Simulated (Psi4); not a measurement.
C2H6B (charge +1): single-point calculation

The run: single-point calculation of C2H6B, charge +1. Method and program: MP2/3-21G, RHF (Psi4 1.11).

The geometry is that of the parent species in another charge or spin state. The geometry comes from this level: PBE0-D4/def2-TZVP.

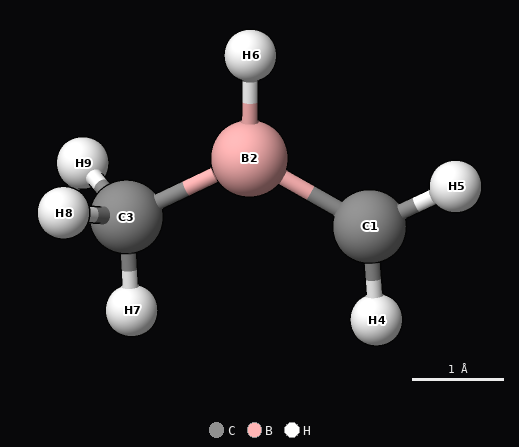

**Figure 1.** The structure as given in the input (ball-and-stick view, seen at a tilt; atoms are numbered from 1 in the order of the input).

**The input (input.in)**
```
memory 1600 mb

molecule {
  1 1
  C     -0.840100     0.743300    -1.023500
  B      0.191800     0.540800     0.089100
  C      0.525000    -0.860100     0.691800
  H     -1.406600    -0.078400    -1.457800
  H     -1.074500     1.714900    -1.450600
  H      0.769100     1.506600     0.513000
  H     -0.036500    -1.695300     0.267500
  H      1.596100    -1.069200     0.576400
  H      0.364200    -0.849200     1.777100
  units angstrom
  symmetry c1
}

set {
  reference rhf
  puream true
  scf_type df
  num_frozen_docc 3
}

result, w = energy("mp2/3-21G", return_wfn=True)
print_variables()
```

Machine: 1 thread of Intel Xeon @ 2.50GHz (Skylake/Cascade Lake), 16 GiB of memory available, shared host.

Launched with:
```bash
psi4 input.in input.out -n 1
```

**Output**
```
Psi4 1.11 release

   => Loading Basis Set <=

    Name: 3-21G
    Role: ORBITAL
    Keyword: BASIS

         ---------------------------------------------------------
                                   SCF
                              RHF Reference
                        1 Threads,   1525 MiB Core
         ---------------------------------------------------------

  ==> Geometry <==

    Molecular point group: c1
    Full point group: C1

    Geometry (in Angstrom), charge = 1, multiplicity = 1:

       Center              X                  Y                   Z               Mass
    ------------   -----------------  -----------------  -----------------  -----------------
         C           -0.804632618221     0.643974091596    -0.955980312006    12.000000000000
         B            0.227267381779     0.441474091596     0.156619687994    11.009305360000
         C            0.560467381779    -0.959425908404     0.759319687994    12.000000000000
         H           -1.371132618221    -0.177725908404    -1.390280312006     1.007825032230
         H           -1.039032618221     1.615574091596    -1.383080312006     1.007825032230
         H            0.804567381779     1.407274091596     0.580519687994     1.007825032230
         H           -0.001032618221    -1.794625908404     0.335019687994     1.007825032230
         H            1.631567381779    -1.168525908404     0.643919687994     1.007825032230
         H            0.399667381779    -0.948525908404     1.844619687994     1.007825032230

  Running in c1 symmetry.

  Rotational constants: A =      1.38449  B =      0.26924  C =      0.23493 [cm^-1]
  Rotational constants: A =  41506.02468  B =   8071.54771  C =   7042.90203 [MHz]
  Nuclear repulsion =   60.660846416013079

  Charge       = 1
  Multiplicity = 1
  Electrons    = 22
  Nalpha       = 11
  Nbeta        = 11

  ==> Algorithm <==

  SCF Algorithm Type is DF.
  DIIS enabled.
  MOM disabled.
  Fractional occupation disabled.
  Guess Type is SAD.
  Energy threshold   = 1.00e-08
  Density threshold  = 1.00e-08
  Integral threshold = 1.00e-12

  ==> Primary Basis <==

  Basis Set: 3-21G
    Blend: 3-21G
    Number of shells: 27
    Number of basis functions: 39
    Number of Cartesian functions: 39
    Spherical Harmonics?: true
    Max angular momentum: 1

   => Loading Basis Set <=

    Name: (3-21G AUX)
    Role: JKFIT
    Keyword: DF_BASIS_SCF

  ==> Integral Setup <==

  DFHelper Memory: AOs need 0.005 GiB; user supplied 1.118 GiB.
  SCF_SUBTYPE=INCORE selected. In-core MEM_DF algorithm will be used.
  Using in-core AOs.

  ==> MemDFJK: Density-Fitted J/K Matrices <==

    J tasked:                   Yes
    K tasked:                   Yes
    wK tasked:                   No
    Memory [MiB]:              1144
    Algorithm:                 Core
    Schwarz Cutoff:           1E-12
    Mask sparsity (%):       0.5260
    Fitting Condition:        1E-10

   => Auxiliary Basis Set <=

  Basis Set: (3-21G AUX)
    Blend: DEF2-UNIVERSAL-JKFIT
    Number of shells: 111
    Number of basis functions: 333
    Number of Cartesian functions: 387
    Spherical Harmonics?: true
    Max angular momentum: 4

  Minimum eigenvalue in the overlap matrix is 1.5044029980E-02.
  Reciprocal condition number of the overlap matrix is 3.4362698455E-03.
    Using symmetric orthogonalization.

  ==> Pre-Iterations <==

  SCF Guess: Superposition of Atomic Densities via on-the-fly atomic UHF (no occupation information).

   -------------------------
    Irrep   Nso     Nmo
   -------------------------
     A         39      39
   -------------------------
    Total      39      39
   -------------------------

  ==> Iterations <==

                           Total Energy        Delta E     RMS |[F,P]|

   @DF-RHF iter SAD:  -102.21405337609781   -1.02214e+02   0.00000e+00
   @DF-RHF iter   1:  -102.89397137325957   -6.79918e-01   7.93882e-03 DIIS/ADIIS
   @DF-RHF iter   2:  -102.95089239176906   -5.69210e-02   2.72259e-03 DIIS/ADIIS
   @DF-RHF iter   3:  -102.95765991693999   -6.76753e-03   6.32125e-04 DIIS/ADIIS
   @DF-RHF iter   4:  -102.95839338556669   -7.33469e-04   1.61719e-04 DIIS/ADIIS
   @DF-RHF iter   5:  -102.95847434027823   -8.09547e-05   6.01454e-05 DIIS
   @DF-RHF iter   6:  -102.95848831273342   -1.39725e-05   9.24493e-06 DIIS
   @DF-RHF iter   7:  -102.95848858108039   -2.68347e-07   1.48092e-06 DIIS
   @DF-RHF iter   8:  -102.95848858543437   -4.35398e-09   3.46494e-07 DIIS
   @DF-RHF iter   9:  -102.95848858597056   -5.36190e-10   1.89199e-07 DIIS
   @DF-RHF iter  10:  -102.95848858627271   -3.02151e-10   8.71326e-08 DIIS
   @DF-RHF iter  11:  -102.95848858635152   -7.88134e-11   1.43887e-08 DIIS
   @DF-RHF iter  12:  -102.95848858635284   -1.32161e-12   1.73967e-09 DIIS
  Energy and wave function converged.

  ==> Post-Iterations <==

    Orbital Energies [Eh]
    ---------------------

    Doubly Occupied:

       1A    -11.574033     2A    -11.326536     3A     -7.809799
       4A     -1.253462     5A     -1.137857     6A     -0.939907
       7A     -0.919655     8A     -0.783352     9A     -0.723805
      10A     -0.706438    11A     -0.674030

    Virtual:

      12A     -0.295641    13A     -0.050783    14A      0.035784
      15A      0.059758    16A      0.116893    17A      0.130993
      18A      0.170699    19A      0.188256    20A      0.242576
      21A      0.243932    22A      0.447220    23A      0.473971
      24A      0.519977    25A      0.644571    26A      0.703478
      27A      0.724411    28A      0.837518    29A      0.932628
      30A      0.977386    31A      1.013378    32A      1.023677
      33A      1.093893    34A      1.159624    35A      1.178005
      36A      1.212444    37A      1.253161    38A      1.628687
      39A      1.974640

    Final Occupation by Irrep:
              A
    DOCC [    11 ]
    NA   [    11 ]
    NB   [    11 ]

  @DF-RHF Final Energy:  -102.95848858635284

   => Energetics <=

    Nuclear Repulsion Energy =             60.6608464160130794
    One-Electron Energy =                -251.5409228797963976
    Two-Electron Energy =                  87.9215878774304826
    Total Energy =                       -102.9584885863528427

Computation Completed

Properties will be evaluated at   0.000000,   0.000000,   0.000000 [a0]

Properties computed using the SCF density matrix

 Multipole Moments:

 ------------------------------------------------------------------------------------
     Multipole            Electronic (a.u.)      Nuclear  (a.u.)        Total (a.u.)
 ------------------------------------------------------------------------------------

 L = 1.  Multiply by 2.5417464519 to convert [e a0] to [Debye]
 Dipole X            :         -1.3229192            0.1813188           -1.1416004
 Dipole Y            :          2.2167569           -1.4208773            0.7958796
 Dipole Z            :         -1.7791311            0.4419178           -1.3372133
 Magnitude           :                                                    1.9299781

 ------------------------------------------------------------------------------------

	total time  =          1 seconds =       0.02 minutes

  //>>>>>>>>>>>>>>>>>>>>>>>>>>>>>>>>>>>//
  //               DFMP2               //
  //<<<<<<<<<<<<<<<<<<<<<<<<<<<<<<<<<<<//

   => Loading Basis Set <=

    Name: (3-21G AUX)
    Role: RIFIT
    Keyword: DF_BASIS_MP2

	 --------------------------------------------------------
	                          DF-MP2
	      2nd-Order Density-Fitted Moller-Plesset Theory
	              RMP2 Wavefunction,   1 Threads

	 --------------------------------------------------------

   => Auxiliary Basis Set <=

  Basis Set: (3-21G AUX)
    Blend: DEF2-SVP-RI
    Number of shells: 84
    Number of basis functions: 228
    Number of Cartesian functions: 255
    Spherical Harmonics?: true
    Max angular momentum: 3

	 --------------------------------------------------------
	                 NBF =    39, NAUX =   228
	 --------------------------------------------------------
	   CLASS    FOCC     OCC    AOCC    AVIR     VIR    FVIR
	   PAIRS       3      11       8      28      28       0
	 --------------------------------------------------------

	-----------------------------------------------------------
	 ==================> DF-MP2 Energies <====================
	-----------------------------------------------------------
	 Reference Energy          =    -102.9584885863528427 [Eh]
	 Singles Energy            =      -0.0000000000000000 [Eh]
	 Same-Spin Energy          =      -0.0342787518067435 [Eh]
	 Opposite-Spin Energy      =      -0.1634687693588158 [Eh]
	 Correlation Energy        =      -0.1977475211655593 [Eh]
	 Total Energy              =    -103.1562361075183958 [Eh]
	-----------------------------------------------------------
	 ================> DF-SCS-MP2 Energies <==================
	-----------------------------------------------------------
	 SCS Same-Spin Scale       =       0.3333333333333333 [-]
	 SCS Opposite-Spin Scale   =       1.2000000000000000 [-]
	 SCS Same-Spin Energy      =      -0.0114262506022478 [Eh]
	 SCS Opposite-Spin Energy  =      -0.1961625232305790 [Eh]
	 SCS Correlation Energy    =      -0.2075887738328268 [Eh]
	 SCS Total Energy          =    -103.1660773601856675 [Eh]
	-----------------------------------------------------------

	total time  =          0 seconds =       0.00 minutes

  Variable Map:
  ----------------------------------------------------------------------------
  "CURRENT CORRELATION ENERGY"           =>      -0.197747521166
  "CURRENT ENERGY"                       =>    -103.156236107518
  "CURRENT REFERENCE ENERGY"             =>    -102.958488586353
  "CUSTOM SCS-MP2 CORRELATION ENERGY"    =>      -0.207588773833
  "CUSTOM SCS-MP2 TOTAL ENERGY"          =>    -103.166077360186
  "DD SOLVATION ENERGY"                  =>       0.000000000000
  "HF KINETIC ENERGY"                    =>     102.813532021807
  "HF POTENTIAL ENERGY"                  =>    -205.772020608159
  "HF TOTAL ENERGY"                      =>    -102.958488586353
  "HF VIRIAL RATIO"                      =>       2.001409897722
  "MP2 CORRELATION ENERGY"               =>      -0.197747521166
  "MP2 DOUBLES ENERGY"                   =>      -0.197747521166
  "MP2 OPPOSITE-SPIN CORRELATION ENERGY" =>      -0.163468769359
  "MP2 SAME-SPIN CORRELATION ENERGY"     =>      -0.034278751807
  "MP2 SINGLES ENERGY"                   =>      -0.000000000000
  "MP2 TOTAL ENERGY"                     =>    -103.156236107518
  "NUCLEAR REPULSION ENERGY"             =>      60.660846416013
  "ONE-ELECTRON ENERGY"                  =>    -251.540922879796
  "PCM POLARIZATION ENERGY"              =>       0.000000000000
  "PE ENERGY"                            =>       0.000000000000
  "SCF ITERATION ENERGY"                 =>    -102.958488586353
  "SCF ITERATIONS"                       =>      12.000000000000
  "SCF TOTAL ENERGY"                     =>    -102.958488586353
  "SCS-MP2 CORRELATION ENERGY"           =>      -0.207588773833
  "SCS-MP2 TOTAL ENERGY"                 =>    -103.166077360186
  "TWO-ELECTRON ENERGY"                  =>      87.921587877430

  Array Variable Map:
  ----------------------------------------------------------------------------
  "CURRENT DIPOLE"                       =>      -1.141600397909 ... -1.337213325070 1 by 3
  "SCF DIPOLE"                           =>      -1.141600397909 ... -1.337213325070 1 by 3
  "SCF TOTAL ENERGIES"                   =>    -102.214053376098 ... -102.958488586353 1 by 13

    Psi4 run time: 0:00:01.07
```

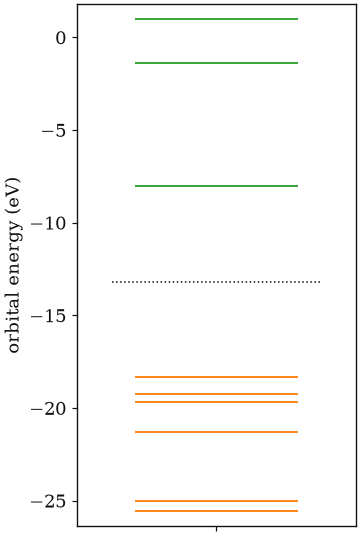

**Figure 2.** Orbital energies near the frontier (SCF reference); the dotted line parts filled from empty levels, and levels within 0.02 eV of each other stand side by side. Highest filled −18.34 eV, lowest empty −8.04 eV, 10.30 eV apart.

**Results in brief**

| quantity | value |
| --- | --- |
| outcome | converged |
| total energy | −103.156236 hartree |
| SCF energy | −102.958489 hartree |
| MP2 energy | −103.156236 hartree |
| correlation energy | −0.197748 hartree |
| basis functions | 39 |
| HOMO of the SCF reference | −18.34 eV |
| LUMO of the SCF reference | −8.04 eV |
| wall time | 2.3 s |
| peak memory | 0.19 GiB |
